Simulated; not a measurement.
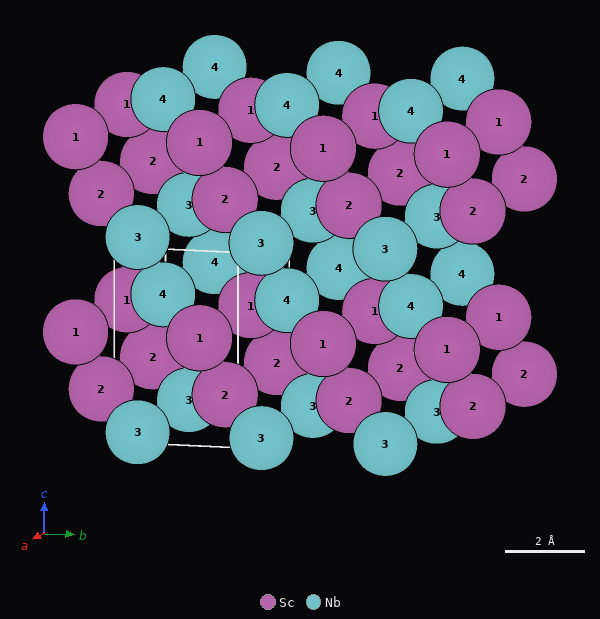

Fig. 1: The input geometry (spheres-only view of the cell of the calculation, repeated 2 × 3 × 2, seen slightly off an axis; atoms are numbered from 1 in the order of the input).

# Single-point calculation of ScNb

System: ScNb (Pmma, 4 atoms in the cell).
Method: DFT PBE, scalar-relativistic, plane waves, PAW, no spin polarisation.

The structure was built on a prototype by a generator; it need not be a known phase. It belongs to a series of runs on one base structure; here: AuCd (B19) type (Pmma, No. 51). Figures and captions count atoms from 1; the log counts them from 0 in places.

Input file
```yaml
crystal:
  lattice:
    - [4.9668790792, 0.0, 0.0]
    - [0.0, 3.286905273, 0.0]
    - [0.0, 0.0, 5.0712252783]
  atoms:
    - { symbol: Sc, position: [0.75, 0.0, 0.687] }
    - { symbol: Sc, position: [0.25, 0.0, 0.313] }
    - { symbol: Nb, position: [0.75, 0.5, 0.188] }
    - { symbol: Nb, position: [0.25, 0.5, 0.812] }
basis:
  ecutwfc: 420
kpoints:
  mp_grid: { grid: [4, 6, 4] }
hamiltonian:
  xc: pbe
scf:
  occupations: { method: gaussian, width: 0.1 }
  lower_state_search: "off"
output:
  forces: true
  stress: true
  eigenvalues: true
```

Machine: 1 thread of Intel Xeon @ 2.70GHz, 189 GiB of memory available, shared host.

Launch command:
```bash
dft run input.yaml --threads 1 --pin off --max-ram 2560MiB --backend cpu --events-out ev --progress --plain --runs-dir out
```

Output
```
Engine: dft, x86_64-unknown-linux-gnu
Pseudopotentials: kind: paw
Pseudopotential: Sc, paw, valence charge 11, recommended cutoff 420 eV (normal), Sc.paw
Pseudopotential: Nb, paw, valence charge 13, recommended cutoff 420 eV (normal), Nb.paw
Functional definition: PBE
  parameter kappa = 0.804
  parameter beta = 0.06672455060314922
  exchange = pbe_x(kappa = kappa, mu = beta*pi^2/3)
  correlation = pbe_c(beta = beta)
Crystal: 4 atoms, lattice volume = 82.791 Å³
Basis set: ecut = 420 eV, 1611 PW (Γ), exchange–correlation on 72×48×72 points (8 copies of the dense FFT grid, shifted against one another)
Bands: 29, of which v1, the nominal top of the filled ones, is band 24 counted from 1 (23 counted from 0)
Symmetry: 8 space group operations
Space group: Pmma (ITA 51), of the structure as read, at distance tolerance 4.4e-5 Å
k-points: 36 of 96
Non-local potential: Sc, projectors of the file, l = 0: 3, l = 1: 2, l = 2: 3, l = 3: 1
Non-local potential: Nb, projectors of the file, l = 0: 3, l = 1: 2, l = 2: 2, l = 3: 1
PAW form: soft (Blöchl's): semilocal exchange-correlation on the pseudo side does not see the compensation charge
PAW one-centre angular grid: Sc, 590 points (default); XC on 64 Gauss nodes
PAW one-centre angular grid: Nb, 590 points (default); XC on 64 Gauss nodes
Initial density: superposition of atomic densities (neutral atoms: chi_scale 0, normalization atom), corrected by the library's trained network
Initial wavefunctions: pseudopotential atomic-orbital guess
Functional: x = pbe(κ = 0.804, μ = 0.2195149727645171), c = pbe(β = 0.06672455060314922)
SCF iter   1: F=—  HF=-13375.203573 eV  |F-HF|=—  |Δ(HF+E_count)|=         —  Δρ=5.79e-3  dr2=3.74e-2  ethr=1.77e-3  ⟨swp⟩=4.1  Hψ=3973  notcnv=0
preconditioner: auto → Kerker (q_TF=auto, 2.491 Å⁻¹)  [metal: Δε(μ)=0.054 eV  Ē_g=2.535 eV  σ=0.100 eV  W_gap=0.29  n_scr=20 (ndim 8)  ℏωp=16.3 eV  f_vac=0.000  D(μ)=3.86/eV (n_scr^D=38)]
SCF iter   2: F=—  HF=-13375.199513 eV  |F-HF|=—  |Δ(HF+E_count)|=   4.06e-3  Δρ=2.78e-3  dr2=6.80e-3  ethr=7.79e-5  ⟨swp⟩=1.3  Hψ=1350  notcnv=0
SCF iter   3: F=—  HF=-13375.199108 eV  |F-HF|=—  |Δ(HF+E_count)|=   4.04e-4  Δρ=7.67e-4  dr2=4.37e-4  ethr=1.42e-5  ⟨swp⟩=2.0  Hψ=1239  notcnv=0
SCF iter   4: F=—  HF=-13375.199125 eV  |F-HF|=—  |Δ(HF+E_count)|=   1.70e-5  Δρ=1.28e-4  dr2=1.14e-5  ethr=9.11e-7  ⟨swp⟩=2.0  Hψ=1211  notcnv=0
SCF iter   5: F=—  HF=-13375.199086 eV  |F-HF|=—  |Δ(HF+E_count)|=   3.90e-5  Δρ=2.48e-5  dr2=3.68e-7  ethr=2.38e-8  ⟨swp⟩=2.2  Hψ=1623  notcnv=0
SCF iter   6: F=-13375.199086 eV  HF=-13375.199086 eV  |F-HF|=2.47e-9  |Δ(HF+E_count)|=   9.88e-8  Δρ=4.30e-6  dr2=1.23e-8  ethr=2.08e-10  ⟨swp⟩=5.8  Hψ=3996  notcnv=0
SCF 1 converged in 6 iterations: F = -13375.199086 eV  dr2 = 1.23e-8
  greatest PAW one-centre occupation: 0.998 electrons in one spin orbital (limit 2), on the Nb atom at site 3 (counted from 0), in its partial waves of l = 0
```

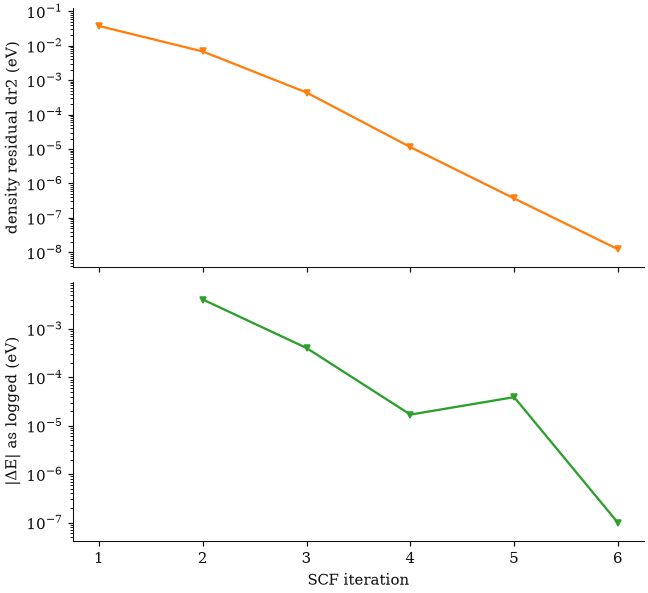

Fig. 2: Convergence of the self-consistent field: density residual dr2 and size of the energy change against the SCF iteration. The residual falls at every step.

```
SCF converged after 6 iterations
Free energy (F): -13375.199086 eV
Harris-Foulkes:  -13375.199086 eV  (|F-HF|=2.47e-9)
Internal energy: -13375.179232 eV  (E = F + TS)
E sigma→0 (E₀):  -13375.189159 eV
Entropy (-TS):   -0.019854 eV (-4.964 meV/atom)
Fermi energy:    13.389527 eV
--- Per-component energies (eV) ---
  E_band       = -497.578694
  E_kinetic    = 1308.545473
  E_local      = -3111.374617  (includes V_loc(G=0)·N_el)
  E_nonlocal   = 407.423115
  E_hartree    = 1013.769326
  E_xc         = -558.212968
  E_vxc        = -682.166455  (∫ρ·V_xc dr)
  E_paw        = -8058.038327  (= ΣΔE_a)
  E_vpaw       = -447.543599  (= ΣTr[D̂ρ^β])
  E_aug_tail   = 0.000036  (compensation charges beyond the density's cutoff)
  E_ewald      = -4377.291270
  E_smearing   = -0.019854  (= −TS)
  E_closure    = -0.000000  (closes the sum)
  Σ components = -13375.199086   (vs F -13375.199086, Δ=0.00e0)
--- Forces (eV/Å), atoms counted from 1 ---
  atom   1  Sc     0.00000000     0.00000000     0.39275218
  atom   2  Sc     0.00000000     0.00000000    -0.39275218
  atom   3  Nb     0.00000000     0.00000000    -1.05987342
  atom   4  Nb     0.00000000     0.00000000     1.05987342
  max |Σ_I F_I| component: 0.00e0 eV/Å
--- Stress (GPa, compression-positive) ---
       -3.347459       0.000000       0.000000
        0.000000      -3.524205       0.000000
        0.000000       0.000000       3.197591
  P = ⅓ Tr σ = -1.2247 GPa (-12.247 kbar)
--- Band table (eV; the first three rows and the last of 36) ---
  k-point 0: bands = ["-41.2924", "-41.2539", "-35.5394", "-35.5052", "-17.5317", "-17.4265", "-17.2763", "-17.2695", "-17.2469", "-17.1962", "-14.2795", "-14.1900", "-14.0969", "-14.0896", "-14.0768", "-14.0581", "7.7334", "10.5846", "10.9191", "10.9525", "11.1595", "13.3121", "13.4183", "13.6793", "14.3704", "14.4349", "14.5561", "14.8938", "15.0315"]
  k-point 1: bands = ["-41.2913", "-41.2547", "-35.5399", "-35.5057", "-17.5223", "-17.4029", "-17.2788", "-17.2725", "-17.2424", "-17.1983", "-14.2802", "-14.2069", "-14.1150", "-14.0971", "-14.0827", "-14.0571", "8.2054", "10.5507", "10.9800", "11.2559", "11.4566", "13.1768", "13.4846", "13.5265", "13.8247", "14.4155", "14.6126", "14.7084", "14.9410"]
  k-point 2: bands = ["-41.2903", "-41.2555", "-35.5403", "-35.5062", "-17.5121", "-17.3771", "-17.2890", "-17.2706", "-17.2372", "-17.2009", "-14.2809", "-14.2238", "-14.1406", "-14.0973", "-14.0878", "-14.0568", "9.3093", "9.5181", "11.5269", "11.5599", "12.2015", "12.4132", "12.7948", "13.8205", "14.1605", "14.1768", "14.4053", "14.7303", "14.9332"]
  k-point 35: bands = ["-41.2529", "-41.2529", "-35.5043", "-35.5043", "-17.4974", "-17.4974", "-17.4702", "-17.4702", "-17.2085", "-17.2085", "-14.2420", "-14.2420", "-14.2341", "-14.2341", "-14.0802", "-14.0802", "10.5277", "10.5277", "10.8836", "10.8836", "12.5718", "12.5718", "12.6258", "12.6258", "14.6885", "14.6885", "14.8965", "14.8965", "15.7520"]
```

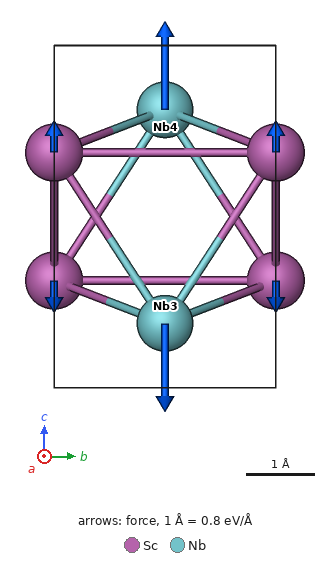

Fig. 3: Forces on the atoms as blue arrows (ball-and-stick view of the cell of the calculation, along the a axis; atoms are numbered from 1 in the order of the input). The largest act on Nb3, Nb4 (1.06 eV/Å); Sc1, Sc2 (0.39 eV/Å). The geometry is not a stationary point of this energy.

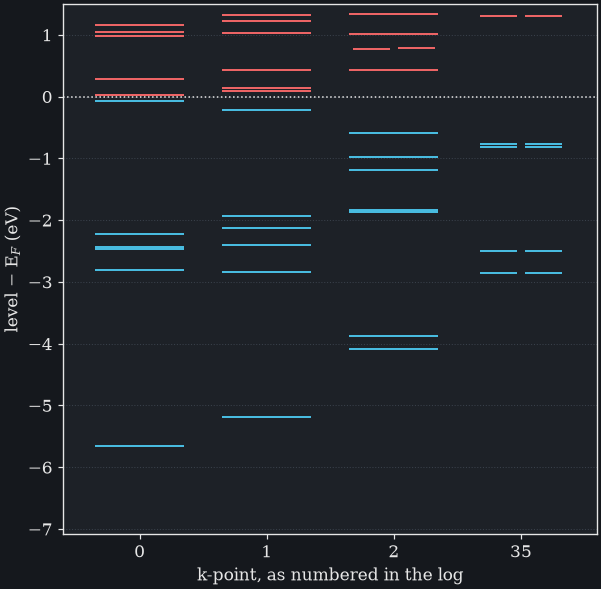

Fig. 4: Kohn–Sham levels near the Fermi level (dotted) at the few k-points that the log prints; levels within 0.02 eV of each other stand side by side. The system is metallic on the full mesh.

Summary

| quantity | value |
| --- | --- |
| outcome | converged |
| space group (tolerance 0.01 Å) | Pmma (51) |
| electrons treated | 48 |
| free energy | −13375.1991 eV |
| Fermi energy | 13.390 eV |
| gap on the k-point mesh | none (metallic) |
| pressure | −1.22 GPa |
| largest force (length of the vector) | 1.060 eV/Å |
| wall time | 4.4 s |
| peak memory | 0.4 GiB |
